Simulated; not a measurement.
Molecular dynamics of CH₅BCl (part 1 of 2)

The run: molecular dynamics of CH₅BCl, multiplicity 2. Method and program: UKS B3LYP/6-31G*.

It belongs to a series of runs on one base structure; here: dynamics from the highest image of the converged band. Figures and captions count atoms from 1; the log counts them from 0 in places.

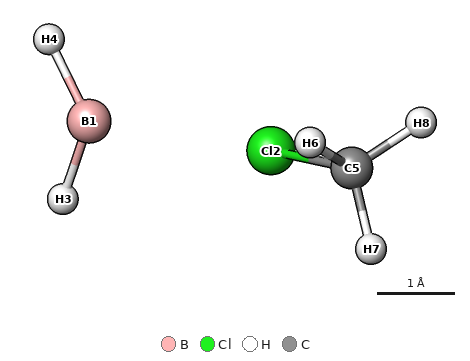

**Figure 1.** The starting structure (ball-and-stick view, seen at a tilt; atoms are numbered from 1 in the order of the input).

**Results in brief**

| quantity | value |
| --- | --- |
| outcome | finished |
| mean temperature over the second half | 165 K |
| trajectory | 169 steps, 84.5 fs |
| ensemble | nve |
| temperature in the input | 300.0 K |
| time step | 0.5 fs |
| potential energy (last step) | −14314.2585 eV |
| mean-field energy (last step) | −14314.2585 eV |
| ⟨S²⟩ (last step) | 0.751 |
| largest force (length of the vector) (last step) | 1.698 eV/Å |
| hardware | 1 thread of Arm Neoverse V1, 24 GiB of memory available, shared host |
| wall time | 7.7 min |
| peak memory | 0.13 GiB |

So short a trajectory is not equilibrated.

**Input file**
```yaml
crystal:
  periodic: [false, false, false]
  atoms:
    - { symbol: B, position_ang: [-0.000146, 0.067459, -0.810009] }
    - { symbol: Cl, position_ang: [-0.000628, 0.140389, 2.797253] }
    - { symbol: H, position_ang: [1.071936, -0.076339, -1.312219] }
    - { symbol: H, position_ang: [-1.071908, -0.076644, -1.312817] }
    - { symbol: C, position_ang: [0.000125, 0.005519, 4.597279] }
    - { symbol: H, position_ang: [-0.558219, -0.887346, 4.879886] }
    - { symbol: H, position_ang: [1.032505, -0.068812, 4.940042] }
    - { symbol: H, position_ang: [-0.473564, 0.895675, 5.012085] }
magnetization:
  spin_polarized: true
  initial_magnetization: 1
basis:
  gaussian: { orbitals: "6-31G*" }
hamiltonian:
  xc: b3lyp
md:
  timestep: 0.5
  n_steps: 169
  ensemble: nve
  temperature: 300.0
  initial_velocities: maxwell_boltzmann
  seed: 2159
```

Run as:
```bash
dft run input.yaml --threads 1 --pin off --max-ram 2048MiB --backend cpu --events-out ev --progress --plain --runs-dir out
```

**The program's output**
```
Engine: dft, aarch64-unknown-linux-gnu
Functional definition: B3LYP
  parameter a0 = 0.2
  parameter ax = 0.72
  parameter ac = 0.81
  exchange = (1 - a0 - ax)*slater_x + ax*b88_x + a0*exact_x
  correlation = (1 - ac)*vwn_rpa_c + ac*lyp_c
683 factors; integrals over basis functions are off by at most 5.2e-4 eV
mean field evaluation 1: about -14312.3292 eV, gradient 2.0e1 eV
mean field evaluation 2: about -14311.8785 eV, gradient 2.2e1 eV
mean field evaluation 4: about -14314.3721 eV, gradient 6.0e-1 eV
mean field evaluation 8: about -14314.3810 eV, gradient 1.2e-2 eV
mean field evaluation 16: about -14314.3810 eV, gradient 4.0e-5 eV
mean field -14314.38096405 eV, -526.0437977928 hartree, gradient 4.0e-5 eV, S^2 0.750910; 2 other end points of the search recorded, 0 dependent functions left out
the calculation of the forces begins
reference -14314.38119562 eV, -526.0438063031 hartree; 17, 16 occupied and 42, 43 virtual orbitals, 683 factors
md step     0: t =     0.00 fs  T =   300.0 K  F+E_penalty+E_count = -14314.38096405 eV  E_kin = 0.232668 eV  conserved = -14314.14829605 eV  (36 SCF iters)
these checks for a lower state are left out or cut short: starts, cluster_reference, orbital_swaps, neighbouring_geometries, increment
683 factors; integrals over basis functions are off by at most 5.4e-4 eV
mean field -14314.37581799 eV, -526.0436086786 hartree, gradient 1.5e-5 eV, S^2 0.750902; 0 other end points of the search recorded, 0 dependent functions left out
the calculation of the forces begins
reference -14314.37604978 eV, -526.0436171968 hartree; 17, 16 occupied and 42, 43 virtual orbitals, 683 factors
md step     1: t =     0.50 fs  T =   293.5 K  F+E_penalty+E_count = -14314.37581799 eV  E_kin = 0.227608 eV  conserved = -14314.14820985 eV  (30 SCF iters)
[... from here on the SCF iterations and repeated set-up lines of each step are left out, up to the last step ...]
md step     2: t =     1.00 fs  T =   275.6 K  F+E_penalty+E_count = -14314.36173611 eV  E_kin = 0.213739 eV  conserved = -14314.14799738 eV  (30 SCF iters)
md step     3: t =     1.50 fs  T =   250.5 K  F+E_penalty+E_count = -14314.34200897 eV  E_kin = 0.194286 eV  conserved = -14314.14772326 eV  (30 SCF iters)
md step     4: t =     2.00 fs  T =   223.6 K  F+E_penalty+E_count = -14314.32090261 eV  E_kin = 0.173432 eV  conserved = -14314.14747014 eV  (29 SCF iters)
md step     5: t =     2.50 fs  T =   199.9 K  F+E_penalty+E_count = -14314.30237466 eV  E_kin = 0.155065 eV  conserved = -14314.14730942 eV  (30 SCF iters)
md step     6: t =     3.00 fs  T =   182.7 K  F+E_penalty+E_count = -14314.28896732 eV  E_kin = 0.141694 eV  conserved = -14314.14727347 eV  (27 SCF iters)
md step     7: t =     3.50 fs  T =   172.7 K  F+E_penalty+E_count = -14314.28129214 eV  E_kin = 0.133945 eV  conserved = -14314.14734676 eV  (28 SCF iters)
md step     8: t =     4.00 fs  T =   168.6 K  F+E_penalty+E_count = -14314.27824773 eV  E_kin = 0.130768 eV  conserved = -14314.14747950 eV  (28 SCF iters)
md step     9: t =     4.50 fs  T =   167.8 K  F+E_penalty+E_count = -14314.27776801 eV  E_kin = 0.130153 eV  conserved = -14314.14761545 eV  (29 SCF iters)
md step    10: t =     5.00 fs  T =   167.6 K  F+E_penalty+E_count = -14314.27769452 eV  E_kin = 0.129980 eV  conserved = -14314.14771439 eV  (28 SCF iters)
md step    11: t =     5.50 fs  T =   165.9 K  F+E_penalty+E_count = -14314.27642458 eV  E_kin = 0.128665 eV  conserved = -14314.14775991 eV  (28 SCF iters)
md step    12: t =     6.00 fs  T =   161.7 K  F+E_penalty+E_count = -14314.27319933 eV  E_kin = 0.125445 eV  conserved = -14314.14775408 eV  (29 SCF iters)
md step    13: t =     6.50 fs  T =   155.2 K  F+E_penalty+E_count = -14314.26809917 eV  E_kin = 0.120392 eV  conserved = -14314.14770675 eV  (28 SCF iters)
md step    14: t =     7.00 fs  T =   147.3 K  F+E_penalty+E_count = -14314.26189584 eV  E_kin = 0.114267 eV  conserved = -14314.14762905 eV  (29 SCF iters)
md step    15: t =     7.50 fs  T =   139.7 K  F+E_penalty+E_count = -14314.25586531 eV  E_kin = 0.108332 eV  conserved = -14314.14753283 eV  (29 SCF iters)
md step    16: t =     8.00 fs  T =   134.3 K  F+E_penalty+E_count = -14314.25157161 eV  E_kin = 0.104136 eV  conserved = -14314.14743584 eV  (27 SCF iters)
md step    17: t =     8.50 fs  T =   133.1 K  F+E_penalty+E_count = -14314.25056149 eV  E_kin = 0.103197 eV  conserved = -14314.14736479 eV  (29 SCF iters)
md step    18: t =     9.00 fs  T =   137.4 K  F+E_penalty+E_count = -14314.25393785 eV  E_kin = 0.106588 eV  conserved = -14314.14735028 eV  (29 SCF iters)
md step    19: t =     9.50 fs  T =   147.6 K  F+E_penalty+E_count = -14314.26189861 eV  E_kin = 0.114487 eV  conserved = -14314.14741159 eV  (29 SCF iters)
md step    20: t =    10.00 fs  T =   162.4 K  F+E_penalty+E_count = -14314.27346249 eV  E_kin = 0.125922 eV  conserved = -14314.14754067 eV  (28 SCF iters)
md step    21: t =    10.50 fs  T =   179.1 K  F+E_penalty+E_count = -14314.28661429 eV  E_kin = 0.138917 eV  conserved = -14314.14769720 eV  (29 SCF iters)
md step    22: t =    11.00 fs  T =   194.8 K  F+E_penalty+E_count = -14314.29892584 eV  E_kin = 0.151102 eV  conserved = -14314.14782418 eV  (30 SCF iters)
md step    23: t =    11.50 fs  T =   207.0 K  F+E_penalty+E_count = -14314.30841612 eV  E_kin = 0.160539 eV  conserved = -14314.14787691 eV  (30 SCF iters)
md step    24: t =    12.00 fs  T =   214.5 K  F+E_penalty+E_count = -14314.31422144 eV  E_kin = 0.166374 eV  conserved = -14314.14784731 eV  (36 SCF iters)
md step    25: t =    12.50 fs  T =   217.8 K  F+E_penalty+E_count = -14314.31671879 eV  E_kin = 0.168952 eV  conserved = -14314.14776699 eV  (29 SCF iters)
md step    26: t =    13.00 fs  T =   218.4 K  F+E_penalty+E_count = -14314.31706098 eV  E_kin = 0.169374 eV  conserved = -14314.14768650 eV  (29 SCF iters)
md step    27: t =    13.50 fs  T =   217.6 K  F+E_penalty+E_count = -14314.31642988 eV  E_kin = 0.168785 eV  conserved = -14314.14764442 eV  (28 SCF iters)
md step    28: t =    14.00 fs  T =   216.4 K  F+E_penalty+E_count = -14314.31545844 eV  E_kin = 0.167811 eV  conserved = -14314.14764783 eV  (28 SCF iters)
md step    29: t =    14.50 fs  T =   214.6 K  F+E_penalty+E_count = -14314.31411529 eV  E_kin = 0.166441 eV  conserved = -14314.14767433 eV  (28 SCF iters)
md step    30: t =    15.00 fs  T =   211.9 K  F+E_penalty+E_count = -14314.31202904 eV  E_kin = 0.164338 eV  conserved = -14314.14769082 eV  (29 SCF iters)
md step    31: t =    15.50 fs  T =   208.0 K  F+E_penalty+E_count = -14314.30897807 eV  E_kin = 0.161303 eV  conserved = -14314.14767478 eV  (29 SCF iters)
md step    32: t =    16.00 fs  T =   203.2 K  F+E_penalty+E_count = -14314.30523285 eV  E_kin = 0.157608 eV  conserved = -14314.14762458 eV  (29 SCF iters)
md step    33: t =    16.50 fs  T =   198.6 K  F+E_penalty+E_count = -14314.30158349 eV  E_kin = 0.154025 eV  conserved = -14314.14755802 eV  (29 SCF iters)
md step    34: t =    17.00 fs  T =   195.4 K  F+E_penalty+E_count = -14314.29907149 eV  E_kin = 0.151569 eV  conserved = -14314.14750228 eV  (29 SCF iters)
md step    35: t =    17.50 fs  T =   194.8 K  F+E_penalty+E_count = -14314.29857192 eV  E_kin = 0.151089 eV  conserved = -14314.14748276 eV  (28 SCF iters)
md step    36: t =    18.00 fs  T =   197.1 K  F+E_penalty+E_count = -14314.30040156 eV  E_kin = 0.152888 eV  conserved = -14314.14751363 eV  (28 SCF iters)
md step    37: t =    18.50 fs  T =   201.8 K  F+E_penalty+E_count = -14314.30409719 eV  E_kin = 0.156504 eV  conserved = -14314.14759319 eV  (28 SCF iters)
md step    38: t =    19.00 fs  T =   207.3 K  F+E_penalty+E_count = -14314.30844296 eV  E_kin = 0.160740 eV  conserved = -14314.14770304 eV  (28 SCF iters)
md step    39: t =    19.50 fs  T =   211.4 K  F+E_penalty+E_count = -14314.31175791 eV  E_kin = 0.163945 eV  conserved = -14314.14781248 eV  (29 SCF iters)
md step    40: t =    20.00 fs  T =   212.1 K  F+E_penalty+E_count = -14314.31237838 eV  E_kin = 0.164492 eV  conserved = -14314.14788621 eV  (30 SCF iters)
md step    41: t =    20.50 fs  T =   208.0 K  F+E_penalty+E_count = -14314.30920483 eV  E_kin = 0.161309 eV  conserved = -14314.14789589 eV  (30 SCF iters)
md step    42: t =    21.00 fs  T =   199.0 K  F+E_penalty+E_count = -14314.30213450 eV  E_kin = 0.154303 eV  conserved = -14314.14783175 eV  (30 SCF iters)
md step    43: t =    21.50 fs  T =   186.3 K  F+E_penalty+E_count = -14314.29220904 eV  E_kin = 0.144501 eV  conserved = -14314.14770795 eV  (30 SCF iters)
md step    44: t =    22.00 fs  T =   172.6 K  F+E_penalty+E_count = -14314.28139047 eV  E_kin = 0.133831 eV  conserved = -14314.14755981 eV  (29 SCF iters)
md step    45: t =    22.50 fs  T =   160.6 K  F+E_penalty+E_count = -14314.27200877 eV  E_kin = 0.124576 eV  conserved = -14314.14743301 eV  (29 SCF iters)
md step    46: t =    23.00 fs  T =   153.0 K  F+E_penalty+E_count = -14314.26604965 eV  E_kin = 0.118681 eV  conserved = -14314.14736843 eV  (28 SCF iters)
md step    47: t =    23.50 fs  T =   151.0 K  F+E_penalty+E_count = -14314.26451727 eV  E_kin = 0.117130 eV  conserved = -14314.14738774 eV  (29 SCF iters)
md step    48: t =    24.00 fs  T =   154.2 K  F+E_penalty+E_count = -14314.26709460 eV  E_kin = 0.119610 eV  conserved = -14314.14748488 eV  (29 SCF iters)
md step    49: t =    24.50 fs  T =   160.7 K  F+E_penalty+E_count = -14314.27223782 eV  E_kin = 0.124611 eV  conserved = -14314.14762654 eV  (39 SCF iters)
md step    50: t =    25.00 fs  T =   167.5 K  F+E_penalty+E_count = -14314.27769385 eV  E_kin = 0.129930 eV  conserved = -14314.14776381 eV  (29 SCF iters)
md step    51: t =    25.50 fs  T =   172.0 K  F+E_penalty+E_count = -14314.28126308 eV  E_kin = 0.133413 eV  conserved = -14314.14785049 eV  (29 SCF iters)
md step    52: t =    26.00 fs  T =   172.3 K  F+E_penalty+E_count = -14314.28152624 eV  E_kin = 0.133667 eV  conserved = -14314.14785941 eV  (29 SCF iters)
md step    53: t =    26.50 fs  T =   168.3 K  F+E_penalty+E_count = -14314.27828219 eV  E_kin = 0.130493 eV  conserved = -14314.14778957 eV  (29 SCF iters)
md step    54: t =    27.00 fs  T =   161.1 K  F+E_penalty+E_count = -14314.27257969 eV  E_kin = 0.124917 eV  conserved = -14314.14766280 eV  (29 SCF iters)
md step    55: t =    27.50 fs  T =   153.3 K  F+E_penalty+E_count = -14314.26638552 eV  E_kin = 0.118871 eV  conserved = -14314.14751433 eV  (29 SCF iters)
md step    56: t =    28.00 fs  T =   147.8 K  F+E_penalty+E_count = -14314.26203083 eV  E_kin = 0.114648 eV  conserved = -14314.14738276 eV  (29 SCF iters)
md step    57: t =    28.50 fs  T =   147.4 K  F+E_penalty+E_count = -14314.26159799 eV  E_kin = 0.114297 eV  conserved = -14314.14730126 eV  (29 SCF iters)
md step    58: t =    29.00 fs  T =   153.6 K  F+E_penalty+E_count = -14314.26638454 eV  E_kin = 0.119092 eV  conserved = -14314.14729232 eV  (29 SCF iters)
md step    59: t =    29.50 fs  T =   166.6 K  F+E_penalty+E_count = -14314.27653771 eV  E_kin = 0.129173 eV  conserved = -14314.14736430 eV  (28 SCF iters)
md step    60: t =    30.00 fs  T =   184.9 K  F+E_penalty+E_count = -14314.29092213 eV  E_kin = 0.143414 eV  conserved = -14314.14750857 eV  (28 SCF iters)
md step    61: t =    30.50 fs  T =   205.7 K  F+E_penalty+E_count = -14314.30726169 eV  E_kin = 0.159563 eV  conserved = -14314.14769911 eV  (29 SCF iters)
md step    62: t =    31.00 fs  T =   225.2 K  F+E_penalty+E_count = -14314.32256405 eV  E_kin = 0.174670 eV  conserved = -14314.14789403 eV  (29 SCF iters)
md step    63: t =    31.50 fs  T =   239.5 K  F+E_penalty+E_count = -14314.33378858 eV  E_kin = 0.185746 eV  conserved = -14314.14804292 eV  (29 SCF iters)
md step    64: t =    32.00 fs  T =   245.7 K  F+E_penalty+E_count = -14314.33863568 eV  E_kin = 0.190535 eV  conserved = -14314.14810039 eV  (29 SCF iters)
md step    65: t =    32.50 fs  T =   242.7 K  F+E_penalty+E_count = -14314.33624381 eV  E_kin = 0.188200 eV  conserved = -14314.14804341 eV  (29 SCF iters)
md step    66: t =    33.00 fs  T =   231.6 K  F+E_penalty+E_count = -14314.32752695 eV  E_kin = 0.179641 eV  conserved = -14314.14788588 eV  (29 SCF iters)
md step    67: t =    33.50 fs  T =   215.7 K  F+E_penalty+E_count = -14314.31494023 eV  E_kin = 0.167260 eV  conserved = -14314.14768025 eV  (29 SCF iters)
md step    68: t =    34.00 fs  T =   198.8 K  F+E_penalty+E_count = -14314.30166294 eV  E_kin = 0.154163 eV  conserved = -14314.14749990 eV  (29 SCF iters)
md step    69: t =    34.50 fs  T =   184.5 K  F+E_penalty+E_count = -14314.29047612 eV  E_kin = 0.143069 eV  conserved = -14314.14740702 eV  (28 SCF iters)
md step    70: t =    35.00 fs  T =   174.6 K  F+E_penalty+E_count = -14314.28281599 eV  E_kin = 0.135392 eV  conserved = -14314.14742390 eV  (28 SCF iters)
md step    71: t =    35.50 fs  T =   168.8 K  F+E_penalty+E_count = -14314.27843258 eV  E_kin = 0.130908 eV  conserved = -14314.14752477 eV  (29 SCF iters)
md step    72: t =    36.00 fs  T =   165.2 K  F+E_penalty+E_count = -14314.27577277 eV  E_kin = 0.128120 eV  conserved = -14314.14765326 eV  (29 SCF iters)
md step    73: t =    36.50 fs  T =   161.3 K  F+E_penalty+E_count = -14314.27283347 eV  E_kin = 0.125081 eV  conserved = -14314.14775200 eV  (28 SCF iters)
md step    74: t =    37.00 fs  T =   155.1 K  F+E_penalty+E_count = -14314.26804423 eV  E_kin = 0.120258 eV  conserved = -14314.14778627 eV  (29 SCF iters)
md step    75: t =    37.50 fs  T =   145.8 K  F+E_penalty+E_count = -14314.26082001 eV  E_kin = 0.113069 eV  conserved = -14314.14775082 eV  (29 SCF iters)
md step    76: t =    38.00 fs  T =   134.1 K  F+E_penalty+E_count = -14314.25166482 eV  E_kin = 0.104002 eV  conserved = -14314.14766315 eV  (29 SCF iters)
md step    77: t =    38.50 fs  T =   121.7 K  F+E_penalty+E_count = -14314.24191678 eV  E_kin = 0.094365 eV  conserved = -14314.14755130 eV  (37 SCF iters)
md step    78: t =    39.00 fs  T =   110.7 K  F+E_penalty+E_count = -14314.23331379 eV  E_kin = 0.085870 eV  conserved = -14314.14744425 eV  (29 SCF iters)
md step    79: t =    39.50 fs  T =   103.4 K  F+E_penalty+E_count = -14314.22753549 eV  E_kin = 0.080170 eV  conserved = -14314.14736573 eV  (29 SCF iters)
md step    80: t =    40.00 fs  T =   101.2 K  F+E_penalty+E_count = -14314.22581943 eV  E_kin = 0.078488 eV  conserved = -14314.14733182 eV  (29 SCF iters)
md step    81: t =    40.50 fs  T =   104.9 K  F+E_penalty+E_count = -14314.22870099 eV  E_kin = 0.081352 eV  conserved = -14314.14734904 eV  (29 SCF iters)
md step    82: t =    41.00 fs  T =   114.1 K  F+E_penalty+E_count = -14314.23590948 eV  E_kin = 0.088496 eV  conserved = -14314.14741323 eV  (29 SCF iters)
md step    83: t =    41.50 fs  T =   127.6 K  F+E_penalty+E_count = -14314.24644056 eV  E_kin = 0.098932 eV  conserved = -14314.14750867 eV  (28 SCF iters)
md step    84: t =    42.00 fs  T =   143.4 K  F+E_penalty+E_count = -14314.25880693 eV  E_kin = 0.111196 eV  conserved = -14314.14761135 eV  (29 SCF iters)
md step    85: t =    42.50 fs  T =   159.5 K  F+E_penalty+E_count = -14314.27141858 eV  E_kin = 0.123724 eV  conserved = -14314.14769491 eV  (28 SCF iters)
md step    86: t =    43.00 fs  T =   174.4 K  F+E_penalty+E_count = -14314.28299002 eV  E_kin = 0.135250 eV  conserved = -14314.14774032 eV  (29 SCF iters)
md step    87: t =    43.50 fs  T =   187.1 K  F+E_penalty+E_count = -14314.29282892 eV  E_kin = 0.145085 eV  conserved = -14314.14774437 eV  (29 SCF iters)
md step    88: t =    44.00 fs  T =   197.5 K  F+E_penalty+E_count = -14314.30088091 eV  E_kin = 0.153159 eV  conserved = -14314.14772147 eV  (28 SCF iters)
md step    89: t =    44.50 fs  T =   206.1 K  F+E_penalty+E_count = -14314.30750551 eV  E_kin = 0.159809 eV  conserved = -14314.14769647 eV  (29 SCF iters)
md step    90: t =    45.00 fs  T =   213.3 K  F+E_penalty+E_count = -14314.31309769 eV  E_kin = 0.165407 eV  conserved = -14314.14769061 eV  (28 SCF iters)
md step    91: t =    45.50 fs  T =   219.3 K  F+E_penalty+E_count = -14314.31776380 eV  E_kin = 0.170054 eV  conserved = -14314.14771017 eV  (27 SCF iters)
md step    92: t =    46.00 fs  T =   223.7 K  F+E_penalty+E_count = -14314.32122211 eV  E_kin = 0.173477 eV  conserved = -14314.14774500 eV  (27 SCF iters)
md step    93: t =    46.50 fs  T =   225.9 K  F+E_penalty+E_count = -14314.32295208 eV  E_kin = 0.175175 eV  conserved = -14314.14777681 eV  (28 SCF iters)
md step    94: t =    47.00 fs  T =   225.2 K  F+E_penalty+E_count = -14314.32247252 eV  E_kin = 0.174683 eV  conserved = -14314.14778961 eV  (27 SCF iters)
md step    95: t =    47.50 fs  T =   221.5 K  F+E_penalty+E_count = -14314.31959289 eV  E_kin = 0.171817 eV  conserved = -14314.14777539 eV  (29 SCF iters)
md step    96: t =    48.00 fs  T =   215.1 K  F+E_penalty+E_count = -14314.31454569 eV  E_kin = 0.166811 eV  conserved = -14314.14773441 eV  (28 SCF iters)
md step    97: t =    48.50 fs  T =   206.7 K  F+E_penalty+E_count = -14314.30798553 eV  E_kin = 0.160312 eV  conserved = -14314.14767400 eV  (29 SCF iters)
md step    98: t =    49.00 fs  T =   197.6 K  F+E_penalty+E_count = -14314.30087063 eV  E_kin = 0.153263 eV  conserved = -14314.14760748 eV  (29 SCF iters)
md step    99: t =    49.50 fs  T =   189.1 K  F+E_penalty+E_count = -14314.29424700 eV  E_kin = 0.146694 eV  conserved = -14314.14755261 eV  (29 SCF iters)
md step   100: t =    50.00 fs  T =   182.4 K  F+E_penalty+E_count = -14314.28897192 eV  E_kin = 0.141446 eV  conserved = -14314.14752587 eV  (29 SCF iters)
md step   101: t =    50.50 fs  T =   177.8 K  F+E_penalty+E_count = -14314.28545646 eV  E_kin = 0.137920 eV  conserved = -14314.14753647 eV  (27 SCF iters)
md step   102: t =    51.00 fs  T =   175.3 K  F+E_penalty+E_count = -14314.28352046 eV  E_kin = 0.135938 eV  conserved = -14314.14758268 eV  (29 SCF iters)
md step   103: t =    51.50 fs  T =   173.8 K  F+E_penalty+E_count = -14314.28242352 eV  E_kin = 0.134772 eV  conserved = -14314.14765116 eV  (37 SCF iters)
md step   104: t =    52.00 fs  T =   171.9 K  F+E_penalty+E_count = -14314.28107676 eV  E_kin = 0.133356 eV  conserved = -14314.14772078 eV  (29 SCF iters)
md step   105: t =    52.50 fs  T =   168.4 K  F+E_penalty+E_count = -14314.27837896 eV  E_kin = 0.130611 eV  conserved = -14314.14776792 eV  (28 SCF iters)
md step   106: t =    53.00 fs  T =   162.2 K  F+E_penalty+E_count = -14314.27358840 eV  E_kin = 0.125815 eV  conserved = -14314.14777324 eV  (29 SCF iters)
md step   107: t =    53.50 fs  T =   153.3 K  F+E_penalty+E_count = -14314.26662452 eV  E_kin = 0.118896 eV  conserved = -14314.14772846 eV  (28 SCF iters)
md step   108: t =    54.00 fs  T =   142.5 K  F+E_penalty+E_count = -14314.25819387 eV  E_kin = 0.110552 eV  conserved = -14314.14764146 eV  (28 SCF iters)
md step   109: t =    54.50 fs  T =   131.7 K  F+E_penalty+E_count = -14314.24966138 eV  E_kin = 0.102125 eV  conserved = -14314.14753687 eV  (29 SCF iters)
md step   110: t =    55.00 fs  T =   122.8 K  F+E_penalty+E_count = -14314.24266229 eV  E_kin = 0.095213 eV  conserved = -14314.14744947 eV  (28 SCF iters)
md step   111: t =    55.50 fs  T =   117.5 K  F+E_penalty+E_count = -14314.23856233 eV  E_kin = 0.091152 eV  conserved = -14314.14741081 eV  (28 SCF iters)
md step   112: t =    56.00 fs  T =   116.7 K  F+E_penalty+E_count = -14314.23797176 eV  E_kin = 0.090537 eV  conserved = -14314.14743500 eV  (28 SCF iters)
md step   113: t =    56.50 fs  T =   119.9 K  F+E_penalty+E_count = -14314.24052519 eV  E_kin = 0.093013 eV  conserved = -14314.14751245 eV  (26 SCF iters)
md step   114: t =    57.00 fs  T =   125.6 K  F+E_penalty+E_count = -14314.24502539 eV  E_kin = 0.097411 eV  conserved = -14314.14761465 eV  (27 SCF iters)
md step   115: t =    57.50 fs  T =   131.7 K  F+E_penalty+E_count = -14314.24987931 eV  E_kin = 0.102172 eV  conserved = -14314.14770704 eV  (27 SCF iters)
md step   116: t =    58.00 fs  T =   136.5 K  F+E_penalty+E_count = -14314.25363341 eV  E_kin = 0.105871 eV  conserved = -14314.14776248 eV  (28 SCF iters)
```
